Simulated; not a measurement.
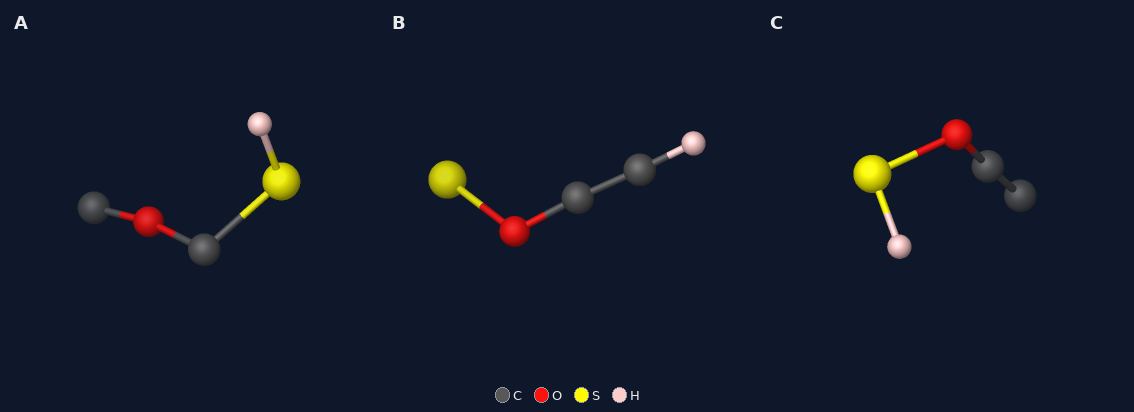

3 stationary structures of one formula. The species has charge −1 and is a spin singlet. Geometries: PBE0-D4/def2-TZVPD. Electronic energies: ωB97M-V/def2-TZVPPD, without zero-point energy. No frequency run is at hand to confirm each as a minimum.

Rank them by energy, lowest first.

Answer. B is lowest (Cs); C lies 1.801 eV above it (C1), A lies 3.706 eV above it (C1).

Timing: 3 timed runs behind this (wB97M-V/def2-TZVPPD; inputs of 5 atoms) took 8.5 to 11 s of wall time each, on 2 threads of Arm Neoverse V1. The hosts were shared, and the program was a development build.
